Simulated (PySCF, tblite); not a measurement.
# C5H13PSe: infrared bands, NMR shifts and electronic excitations in gas and solvents

Aim: compute the infrared bands, NMR shifts and electronic excitations of C5H13PSe (`CC[C@@H](C)[P@@H](C)=[Se]`), and see what a dielectric continuum does where one was used.

Programs: tblite 0.8.0 and PySCF 2.14.0, with density-fitted response routines of our own. Each step states its level of theory. These are calculated values for one molecule, in the gas phase or a continuum, unless marked as measured. Atoms count from 0, in the outputs and in this text.

## 1. Starting geometry

20 atoms, charge 0, multiplicity 1; geometry from: force field or distance geometry start.

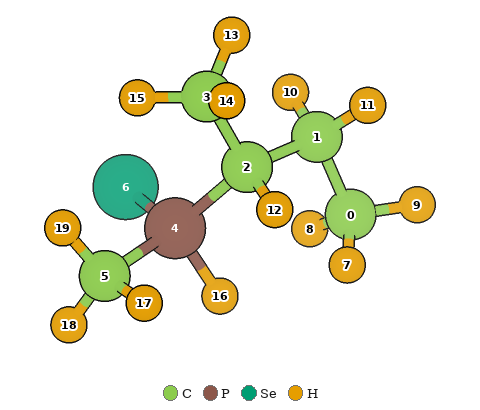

As it starts; carbon green, phosphorus brown, selenium teal, hydrogen amber, atoms numbered.

## 2. Geometry optimisation with GFN2-xTB

What the job is given:

```
{"job": {"kind": "relax", "xc": "GFN2-xTB", "basis": "xTB"}, "charge": 0, "multiplicity": 1}
C     -1.730200    -1.470400    -0.087100
C     -1.604200    -0.068500     0.492800
C     -0.335200     0.514900    -0.104300
C     -0.067700     1.923400     0.374700
P      1.020200    -0.620200     0.179100
C      2.415100     0.031900    -0.821200
Se     1.427200    -1.420400     2.042600
H     -1.357400    -1.414200    -1.110700
H     -1.091000    -2.140500     0.504900
H     -2.801600    -1.791200    -0.096500
H     -1.498800    -0.111000     1.604500
H     -2.506500     0.515200     0.248700
H     -0.471100     0.585900    -1.209300
H     -0.801800     2.179700     1.191900
H     -0.277600     2.621700    -0.453200
H      0.977000     2.071500     0.722300
H      0.685100    -1.834200    -0.446500
H      2.018500     0.234100    -1.820100
H      3.186400    -0.751000    -0.858400
H      2.808200     0.954100    -0.357600
```

Started as:

```sh
OMP_NUM_THREADS=1 python probes_run.py task.json out
```

One launch serves the whole session: the jobs run in the order shown.

The log of the run:

```text
step      E/eV     max force
  0    -626.96342    2.011
  1    -627.13854    0.899
  2    -627.21964    0.819
  3    -627.27642    0.682
  4    -627.34047    0.596
  5    -627.37534    0.423
  6    -627.39766    0.432
  7    -627.41649    0.375
  8    -627.43731    0.431
  9    -627.45652    0.302
 10    -627.46917    0.236
 11    -627.47789    0.193
 12    -627.48673    0.286
 13    -627.49759    0.259
 14    -627.50958    0.246
 15    -627.52036    0.242
 16    -627.52911    0.249
 17    -627.53581    0.209
 18    -627.54042    0.140
 19    -627.54425    0.131
 20    -627.54819    0.167
 21    -627.55211    0.194
 22    -627.55535    0.134
 23    -627.55751    0.116
 24    -627.55889    0.080
 25    -627.55987    0.073
 26    -627.56067    0.064
 27    -627.56140    0.070
 28    -627.56214    0.073
 29    -627.56290    0.080
 30    -627.56365    0.070
 31    -627.56436    0.073
 32    -627.56501    0.072
 33    -627.56559    0.058
 34    -627.56609    0.055
 35    -627.56653    0.056
 36    -627.56694    0.060
 37    -627.56739    0.049
 38    -627.56795    0.063
 39    -627.56864    0.067
 40    -627.56938    0.064
 41    -627.56999    0.054
 42    -627.57041    0.047
 43    -627.57074    0.040
 44    -627.57108    0.050
 45    -627.57144    0.053
 46    -627.57172    0.037
 47    -627.57188    0.029
 48    -627.57198    0.024
 49    -627.57208    0.033
 50    -627.57219    0.029
 51    -627.57229    0.020
 52    -627.57237    0.021
 53    -627.57244    0.031
 54    -627.57253    0.035
 55    -627.57263    0.028
 56    -627.57276    0.025
 57    -627.57285    0.032
 58    -627.57301    0.045
 59    -627.57323    0.052
 60    -627.57352    0.043
 61    -627.57380    0.034
 62    -627.57405    0.034
 63    -627.57436    0.053
 64    -627.57471    0.060
 65    -627.57499    0.043
 66    -627.57519    0.031
 67    -627.57535    0.035
 68    -627.57553    0.046
 69    -627.57573    0.047
 70    -627.57589    0.026
 71    -627.57598    0.022
 72    -627.57606    0.031
 73    -627.57617    0.044
 74    -627.57638    0.045
 75    -627.57654    0.031
 76    -627.57672    0.031
 77    -627.57693    0.041
 78    -627.57726    0.062
 79    -627.57769    0.066
 80    -627.57825    0.053
 81    -627.57903    0.069
 82    -627.58023    0.118
 83    -627.58199    0.166
 84    -627.57667    0.500
 85    -627.58556    0.261
 86    -627.58975    0.121
 87    -627.59409    0.142
 88    -627.59946    0.419
 89    -627.60403    0.257
 90    -627.60995    0.171
 91    -627.61733    0.263
 92    -627.62311    0.133
 93    -627.63088    0.188
 94    -627.63617    0.160
 95    -627.64145    0.205
 96    -627.64792    0.154
 97    -627.65043    0.247
 98    -627.65283    0.112
 99    -627.65470    0.072
100    -627.65640    0.081
101    -627.65826    0.089
102    -627.66015    0.099
103    -627.66213    0.097
104    -627.66414    0.092
105    -627.66629    0.100
106    -627.66823    0.092
107    -627.66961    0.103
108    -627.67079    0.075
109    -627.67196    0.067
110    -627.67332    0.057
111    -627.67421    0.066
112    -627.67508    0.062
113    -627.67582    0.054
114    -627.67662    0.046
115    -627.67718    0.038
116    -627.67758    0.035
117    -627.67797    0.045
118    -627.67834    0.043
119    -627.67862    0.044
120    -627.67889    0.040
121    -627.67925    0.042
122    -627.67971    0.060
123    -627.68019    0.053
124    -627.68059    0.042
125    -627.68092    0.039
126    -627.68129    0.053
127    -627.68180    0.076
128    -627.68239    0.077
129    -627.68291    0.051
130    -627.68332    0.045
131    -627.68368    0.034
132    -627.68404    0.046
133    -627.68436    0.037
134    -627.68461    0.033
135    -627.68481    0.032
136    -627.68503    0.028
137    -627.68529    0.033
138    -627.68550    0.026
139    -627.68564    0.026
140    -627.68576    0.022
141    -627.68589    0.022
142    -627.68605    0.022
143    -627.68620    0.021
144    -627.68630    0.023
145    -627.68637    0.021
146    -627.68643    0.014
147    -627.68648    0.013
148    -627.68651    0.013
149    -627.68653    0.012
150    -627.68655    0.010
151    -627.68656    0.009
```

Step by step: (not every step is listed)

```csv
step,energy from step 0 (eV),largest force (eV/Å)
0,0.0000,2.0112
1,-0.1751,0.8991
2,-0.2562,0.8190
3,-0.3130,0.6818
4,-0.3770,0.5960
5,-0.4119,0.4228
6,-0.4342,0.4317
7,-0.4531,0.3751
8,-0.4739,0.4311
21,-0.5887,0.1941
34,-0.6027,0.0554
47,-0.6085,0.0288
60,-0.6101,0.0430
73,-0.6128,0.0437
86,-0.6263,0.1214
99,-0.6913,0.0719
112,-0.7117,0.0616
125,-0.7175,0.0392
138,-0.7221,0.0263
146,-0.7230,0.0143
147,-0.7231,0.0133
148,-0.7231,0.0135
149,-0.7231,0.0117
150,-0.7231,0.0102
151,-0.7231,0.0093
```

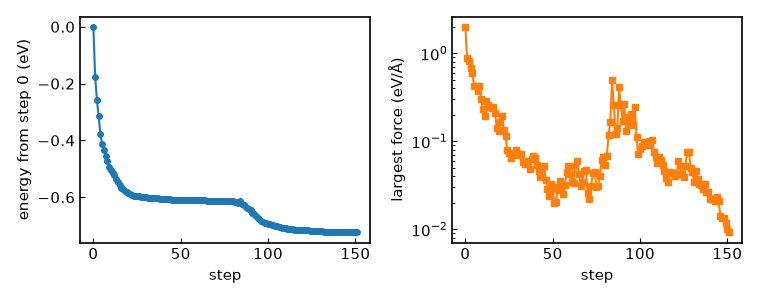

Energy and largest force along the relaxation.

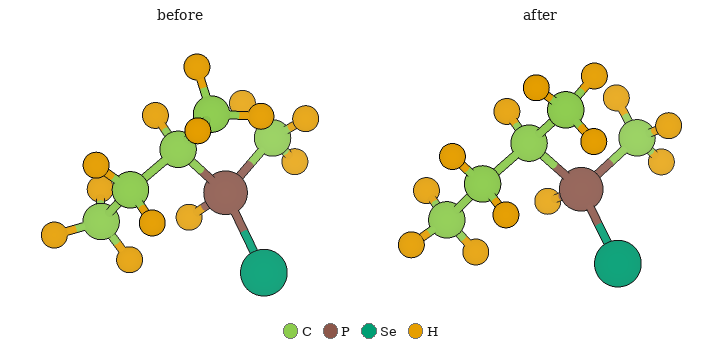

Before and after, at one scale.

Distances of close pairs at the start and the end, largest changes first:

```csv
bond,before (Å),after (Å),change (Å)
C2–P4,1.790,1.857,+0.066
C3–H13,1.128,1.091,-0.037
C0–H9,1.118,1.087,-0.031
C1–H10,1.117,1.093,-0.024
C3–H15,1.111,1.089,-0.022
C2–H12,1.116,1.097,-0.019
C5–H19,1.104,1.089,-0.015
C3–H14,1.103,1.089,-0.014
```

The end geometry stands in the next job.

## 3. Infrared spectrum with GFN2-xTB

What the job is given:

```
{"job": {"kind": "ir", "xc": "GFN2-xTB", "basis": "xTB"}, "charge": 0, "multiplicity": 1}
C     -1.961839    -1.493483    -0.069853
C     -1.627732    -0.082775     0.392204
C     -0.359071     0.463219    -0.258540
C     -0.025620     1.853916     0.269767
P      1.065387    -0.660704     0.136594
C      2.553148     0.094116    -0.615944
Se     1.299597    -1.168266     2.140190
H     -2.013751    -1.547635    -1.156492
H     -1.204188    -2.193370     0.283736
H     -2.920255    -1.806241     0.337015
H     -1.485864    -0.086555     1.476392
H     -2.457753     0.590882     0.164404
H     -0.474582     0.481656    -1.348859
H      0.264684     1.787093     1.319076
H     -0.894952     2.505469     0.198396
H      0.789395     2.309346    -0.289894
H      0.867718    -1.732555    -0.739452
H      2.367953     0.415054    -1.639132
H      3.343564    -0.656384    -0.599203
H      2.869011     0.937896    -0.003440
```

The log of the run:

```text
mode    cm-1     km/mol
  1      59.1      1.98
  2      99.0      0.43
  3     122.3      2.17
  4     168.2      0.09
  5     173.5      0.32
  6     179.9      0.33
  7     216.1      1.60
  8     248.6      1.17
  9     263.2      3.22
 10     315.2      3.29
 11     384.7      2.30
 12     437.2      0.35
 13     467.8      5.73
 14     639.6     19.85
 15     735.8     11.11
 16     755.6     97.04
 17     790.5     70.77
 18     822.1     42.67
 19     861.4    225.97
 20     891.9      7.02
 21     948.4    129.23
 22     975.2      5.95
 23    1018.3     30.86
 24    1046.1     28.66
 25    1075.5      7.30
 26    1116.8      1.15
 27    1161.2      2.14
 28    1212.4      7.95
 29    1253.8      2.00
 30    1273.4      3.36
 31    1305.4     13.55
 32    1342.5      0.60
 33    1407.0      8.22
 34    1411.5      7.10
 35    1415.1      2.80
 36    1429.6      3.56
 37    1477.6      3.05
 38    1487.7      6.38
 39    1490.7      1.86
 40    1494.7      4.17
 41    1500.9      3.36
 42    2208.2    264.30
 43    2895.3     28.44
 44    2959.6     29.31
 45    2971.2     16.60
 46    2992.5      1.77
 47    2996.2      5.25
 48    3001.2     15.14
 49    3001.6     46.41
 50    3007.8     15.44
 51    3015.7     37.36
 52    3019.0     34.52
 53    3026.4     21.43
 54    3043.9     22.81
```

The strongest bands and the atoms that carry them (share of the mass-weighted mode):

```csv
cm⁻¹,km/mol,atoms
756,97.0,"P4 29 %, C5 26 %, H19 25 %, H16 14 %"
790,70.8,"H16 60 %, H18 15 %, H17 11 %"
822,42.7,"H11 22 %, H10 20 %, H8 16 %, H7 12 %"
861,226.0,"H17 20 %, H18 19 %, H16 16 %, P4 13 %"
948,129.2,"H16 51 %, H19 17 %, C5 12 %"
2208,264.3,H16 97 %
3002,46.4,H8 89 %
3016,37.4,H7 90 %
```

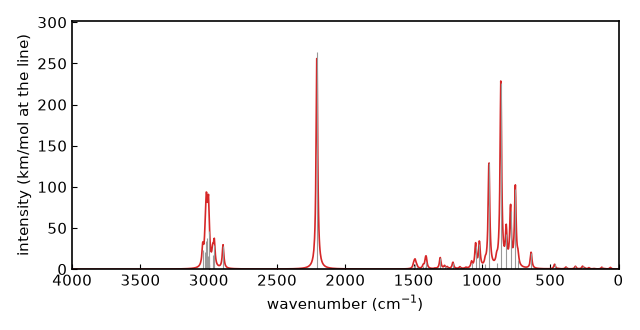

The infrared spectrum from these modes, unscaled. Lines are broadened to a width of 14 cm⁻¹ (Lorentzian).

## 4. Optimising the geometry at PBE0-D3(BJ)/def2-SVP

What the job is given:

```
{"job": {"xc": "PBE0", "basis": "def2-SVP", "d3": "d3bj", "grid": 1, "shake": 0.01, "kind": "geom"}, "charge": 0, "multiplicity": 1}
C     -1.941430    -1.519040    -0.065670
C     -1.633410    -0.087300     0.390050
C     -0.379270     0.460900    -0.267190
C      0.007610     1.856170     0.266240
P      1.062570    -0.667380     0.126040
C      2.549240     0.098940    -0.618330
Se     1.309170    -1.170260     2.140430
H     -1.998290    -1.542180    -1.161540
H     -1.206020    -2.187960     0.303090
H     -2.922950    -1.808680     0.347040
H     -1.494730    -0.089470     1.485220
H     -2.451950     0.591800     0.171110
H     -0.502860     0.491870    -1.358460
H      0.248000     1.789860     1.326080
H     -0.899400     2.494700     0.198660
H      0.788870     2.323400    -0.282420
H      0.869660    -1.721440    -0.741510
H      2.358690     0.420890    -1.633310
H      3.341420    -0.664210    -0.596910
H      2.844070     0.944800     0.001470
```

The log of the run:

```text
step   0  E = -2940.11342286  max force = 0.041720
step   1  E = -2940.11964740  max force = 0.008555
step   2  E = -2940.12003487  max force = 0.001430
step   3  E = -2940.12006526  max force = 0.000366
step   4  E = -2940.12007531  max force = 0.000377
optimisation converged
```

Run time: 1.9 min. Hardware: 1 thread of Arm Neoverse V2, shared host; peak memory 0.83 GiB.

Along the way:

```csv
step,energy from step 0 (eV),largest force component (eV/Å)
0,0.0000,2.1453
1,-0.1694,0.4399
2,-0.1799,0.0735
3,-0.1807,0.0188
4,-0.1810,0.0194
```

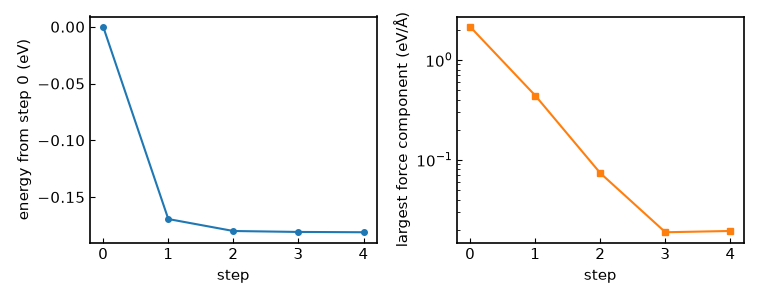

Energy and force, step by step.

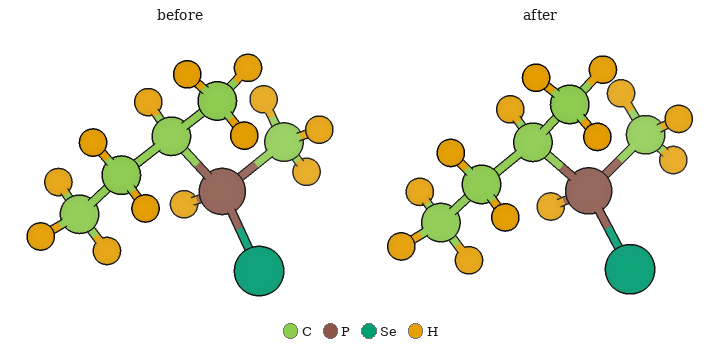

Before and after, at one scale.

Distances of close pairs at the start and the end, largest changes first:

```csv
bond,before (Å),after (Å),change (Å)
P4–H16,1.379,1.423,+0.044
C0–H8,1.060,1.101,+0.041
C3–H15,1.063,1.099,+0.036
C2–P4,1.873,1.851,-0.021
C2–C3,1.543,1.524,-0.019
C5–H17,1.082,1.101,+0.019
C1–H11,1.086,1.104,+0.018
C0–C1,1.534,1.520,-0.014
```

The next job starts from the end point, and lists it.

```csv
at the end point,value
point group (found at 0.08 Å tolerance),C1
"rotational constants (GHz, main isotopes)","1.633, 1.017, 0.810"
dipole moment (D),4.58
```

## 5. NMR shieldings: PBE0/pcSseg-1

What the job is given:

```
{"job": {"kind": "nmr", "xc": "PBE0", "basis": "pcSseg-1"}, "charge": 0, "multiplicity": 1}
C     -1.855303    -1.957472    -0.231318
C     -1.576339    -0.539605     0.240263
C     -0.346527     0.125813    -0.378826
C     -0.173165     1.555412     0.119033
P      1.180701    -0.861611    -0.032837
C      2.545753     0.020726    -0.856161
Se     1.520064    -1.325779     1.985695
H     -1.893462    -2.024201    -1.331097
H     -1.089035    -2.660242     0.130781
H     -2.821840    -2.312299     0.155697
H     -1.449668    -0.534316     1.336655
H     -2.442283     0.108347     0.021053
H     -0.440986     0.116171    -1.481548
H      0.051035     1.561823     1.197394
H     -1.104064     2.122085    -0.037451
H      0.632670     2.090027    -0.403871
H      1.016118    -1.983612    -0.892249
H      2.280480     0.289216    -1.890284
H      3.427399    -0.634540    -0.852858
H      2.783226     0.923471    -0.277162
```

With the program's defaults for keys left out, this is: GIAO PBE0/pcSseg-1 NMR shielding, non-relativistic, gas phase.

The log of the run:

```text
coarse grid: 71784 points
cycle   1  E = -2940.2727938122  dE = -4.414e-01  |g| = 7.549e-01  |ddm| = 3.984e+00
cycle   2  E = -2940.2576617709  dE =  1.513e-02  |g| = 5.652e-01  |ddm| = 1.551e+00
cycle   3  E = -2940.3308122336  dE = -7.315e-02  |g| = 2.232e-01  |ddm| = 1.167e+00
cycle   4  E = -2940.3434841712  dE = -1.267e-02  |g| = 5.446e-02  |ddm| = 3.726e-01
cycle   5  E = -2940.3440316901  dE = -5.475e-04  |g| = 1.543e-02  |ddm| = 8.698e-02
cycle   6  E = -2940.3441043571  dE = -7.267e-05  |g| = 2.412e-03  |ddm| = 2.793e-02
cycle   7  E = -2940.3441056463  dE = -1.289e-06  |g| = 1.120e-03  |ddm| = 3.837e-03
final grid: 150880 points
cycle   8  E = -2940.3440941100  dE =  9.777e-08  |g| = 1.452e-03  |ddm| = 3.851e-03
cycle   9  E = -2940.3440936712  dE =  4.388e-07  |g| = 1.955e-03  |ddm| = 3.090e-03
cycle  10  E = -2940.3440946434  dE = -9.721e-07  |g| = 8.275e-05  |ddm| = 1.816e-03
cycle  11  E = -2940.3440946449  dE = -1.495e-09  |g| = 1.077e-05  |ddm| = 8.477e-05
cycle  12  E = -2940.3440946449  dE = -4.138e-11  |g| = 3.677e-06  |ddm| = 1.544e-05
converged SCF energy = -2940.3440946449

GIAO shielding tensors (ppm)
atom      isotropic    diamagn.    paramagn.     s11        s22        s33       span
  0 C      171.248     247.047     -75.799    159.492    169.483    184.769     25.278
  1 C      156.663     248.006     -91.342    139.760    154.550    175.680     35.920
  2 C      145.394     256.795    -111.401    129.199    150.728    156.254     27.056
  3 C      170.917     248.773     -77.856    155.405    168.468    188.877     33.472
  4 P      310.372     966.740    -656.368    212.693    256.057    462.366    249.674
  5 C      164.798     255.620     -90.822    145.946    156.511    191.937     45.992
  6 Se    2334.449    3001.748    -667.299   2199.378   2347.553   2456.415    257.037
  7 H       30.716      29.884       0.833     26.307     28.447     37.395     11.087
  8 H       29.866      29.791       0.074     23.843     31.705     34.048     10.204
  9 H       30.147      27.258       2.888     25.375     26.629     38.436     13.060
 10 H       29.302      31.733      -2.431     25.943     29.702     32.260      6.317
 11 H       30.054      31.671      -1.618     23.895     29.694     36.572     12.677
 12 H       30.046      35.211      -5.166     26.892     28.092     35.153      8.261
 13 H       29.716      31.135      -1.419     24.647     30.475     34.025      9.378
 14 H       30.486      30.840      -0.354     25.336     28.222     37.901     12.565
 15 H       30.530      31.939      -1.409     24.585     29.440     37.567     12.982
 16 H       24.307      30.412      -6.105     19.793     21.897     31.231     11.438
 17 H       30.030      31.169      -1.139     24.705     27.294     38.091     13.386
 18 H       29.513      27.922       1.591     24.854     27.428     36.258     11.405
 19 H       29.765      30.906      -1.140     26.413     28.555     34.328      7.914
```

Wall time 59 s (1 thread of Arm Neoverse V2, shared host); peak memory 0.97 GiB.

The references, computed at this level on geometries of the same kind, shield at (ppm): 1H TMS 31.27, 13C TMS 184.4, 31P H3PO4 310.1, 77Se Me2Se 1770. Their shielding less the atom's gives the shift. The references are single molecules in the gas phase, so shifts against H2O, NH3, PH3, H3PO4 or CFCl3 are not on the usual liquid scales and can be off by tens of ppm. Atoms listed in one row are averaged.

```csv
atoms,environment,σ (ppm),δ (ppm)
C2,sp3 CH bonded to P,145.4,39.0
C1,sp3 CH2,156.7,27.7
C5,methyl carbon bonded to P,164.8,19.6
C3,methyl carbon,170.9,13.5
C0,methyl carbon,171.2,13.2
H16,"hydrogen on a phosphorus bonded to 2 C, Se",24.31,6.96
H10,hydrogen on an sp3 CH2,29.30,1.97
"H17, H18, H19",hydrogen on a methyl carbon bonded to P,29.77,1.50
H12,hydrogen on an sp3 CH bonded to P,30.05,1.22
H11,hydrogen on an sp3 CH2,30.05,1.21
"H7, H8, H9",hydrogen on a methyl carbon,30.24,1.02
"H13, H14, H15",hydrogen on a methyl carbon,30.24,1.02
P4,"phosphorus bonded to 2 C, Se, H",310.4,-0.2
Se6,selenium bonded to P,2334,-565
```

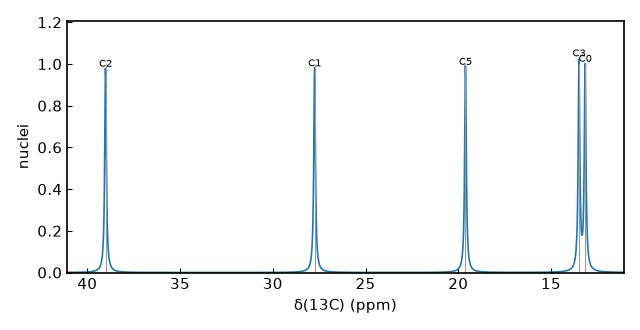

13C lines at the computed shifts, without couplings. Lines are broadened to a width of 0.10 ppm (Lorentzian).

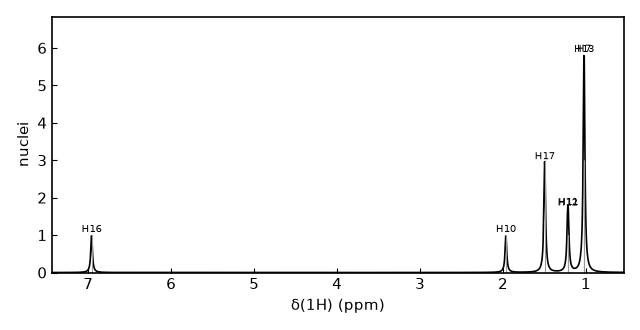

1H lines at the computed shifts, without couplings. Lines are broadened to a width of 0.02 ppm (Lorentzian).

Charges from the same density, by scheme (e):

```csv
atoms,Mulliken,IAO,Hirshfeld,ESP fit
C0,-0.29,-0.41,-0.12,-0.30
C1,-0.22,-0.25,-0.07,-0.14
C2,-0.52,-0.30,-0.06,0.10
C3,-0.22,-0.41,-0.12,-0.44
P4,0.40,0.87,0.31,-0.01
C5,-0.47,-0.64,-0.15,-0.69
Se6,-0.44,-0.58,-0.31,-0.29
```

IAO charges:

C0 -0.41; C1 -0.25; C2 -0.30; C3 -0.41; P4 0.87; C5 -0.64; Se6 -0.58; H7 0.13; H8 0.14; H9 0.15; H10 0.15; H11 0.13; H12 0.13; H13 0.15; H14 0.14; H15 0.14; H16 -0.05; H17 0.16; H18 0.18; H19 0.17

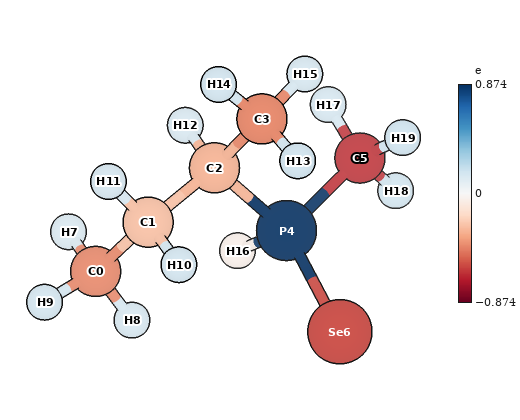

IAO charges, as colours on the atoms.

Mayer bond orders: C0–C1 1.06, C1–C2 1.00, C2–C3 1.03, C2–P4 0.87, P4–C5 0.97, P4–Se6 1.51.

Orbitals, density, ELF and potential are computed afterwards from the orbital file.

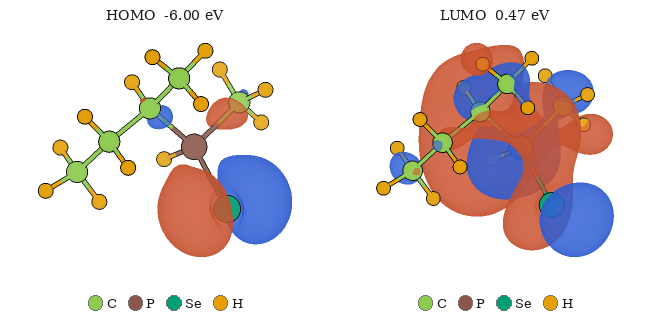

PBE0/pcSseg-1 orbitals near the gap, drawn at the value that encloses 70 % of each; the two colours are the two signs.

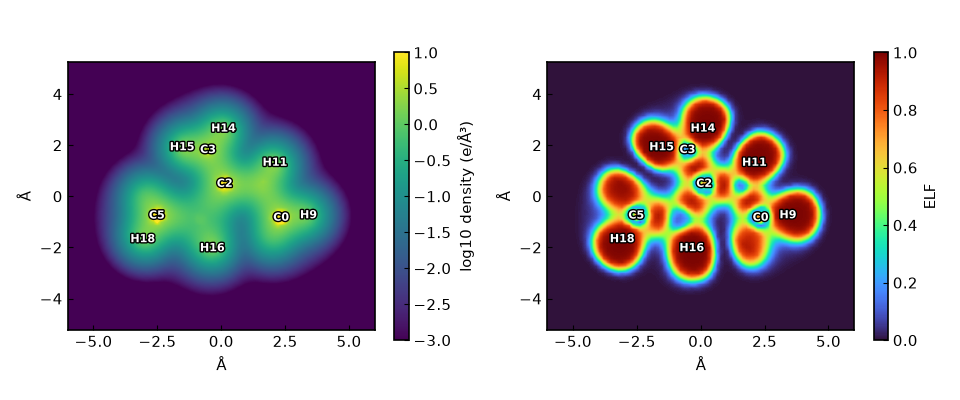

Density (left) and ELF (right) in a plane through or near 10 of the atoms.

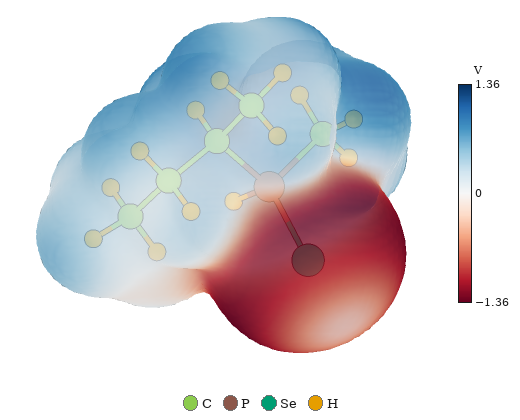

Electrostatic potential on the surface of density 0.002 e/bohr³; red is low, blue high. It runs from -1.36 V near Se6 to 1.28 V near H17.

[end of part 1 of 2]
